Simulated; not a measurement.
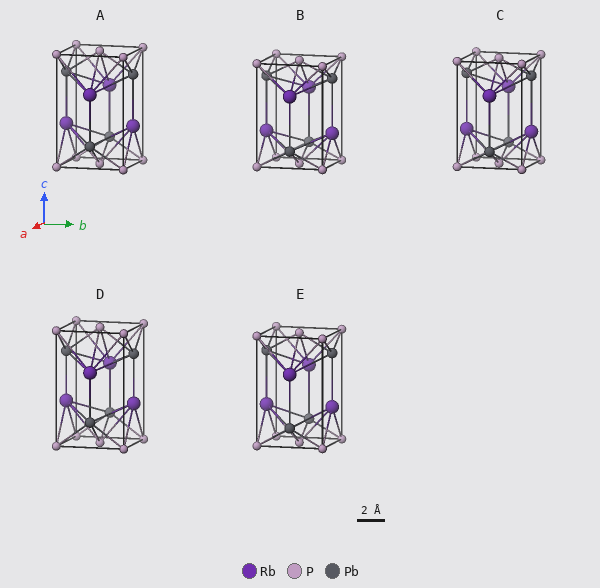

5 geometries from one relaxation of solid RbPPb (built on the LiBeP-129 type type), in shuffled order. The picture is a ball-and-stick view of the cell of the calculation, seen slightly off an axis.

Level of theory: DFT, PBEsol, plane waves, PAW. Settings: plane-wave cutoff 420 eV; k-point mesh 4 × 4 × 4; occupations fermi dirac; smearing width 0.03 eV; no spin polarisation; cell and atoms relaxed; force threshold 0.01 eV/Å; at most 120 steps.

> Put them in the order of the run, from the start to the converged end.

D, A, E, C, B. They are steps 0, 1, 2, 3, 8, at +422 meV per atom, +220 meV per atom, +70.5 meV per atom, +7.0 meV per atom relative to the last. The largest moves relative to the cell, 0.42 Å, are those of Pb atoms. By element the largest moves are Pb 0.42 Å, Rb 0.36 Å. P stays in place. The drawn cell changes as follows: a = b 5.238 → 5.092 Å (−2.8 %), c 8.702 → 7.781 Å (−10.6 %); the volume changes by −15.5 %. Near-neighbour distances that change, for instance: Pb–Rb 4.961 → 3.650 Å, P–Rb 4.034 → 3.487 Å, Pb–Rb 3.742 → 4.130 Å, P–Pb 3.231 → 2.844 Å. New bonds form, among them: Pb–Rb (4.96 → 3.65 Å). Among the angles between lasting bonds that change: Rb–P–Rb 81.0° → 93.8°, Rb–P–Rb 125.3° → 117.8°. The space group stays P4/nmm (No. 129). Over 7 accepted moves (8 points after the start) the energy falls by 422 meV per atom. Largest force component: 2.2 eV/Å at the start, 0.0044 eV/Å at the end. Pressure: −5.06 GPa at the start and −0.02 GPa at the end. At 1 point the geometry stayed and the basis and grid were re-selected for the new cell (energy shift of 0.2 meV per atom at most each time).

Limits of the set-up: layers or molecules are held without a dispersion correction, so their spacing is unreliable.

The PBEsol relaxation behind this (6 atoms in its input) took 15 s of wall time on 2 threads of AMD EPYC 9R45 (Zen 5), with a peak memory of 0.61 GiB. Command: `dft run input.yaml --threads 2 --pin off --max-ram 2211MiB --backend cpu --events-out ev --progress --plain --runs-dir out`. The host was shared with other jobs. The program was a development build.
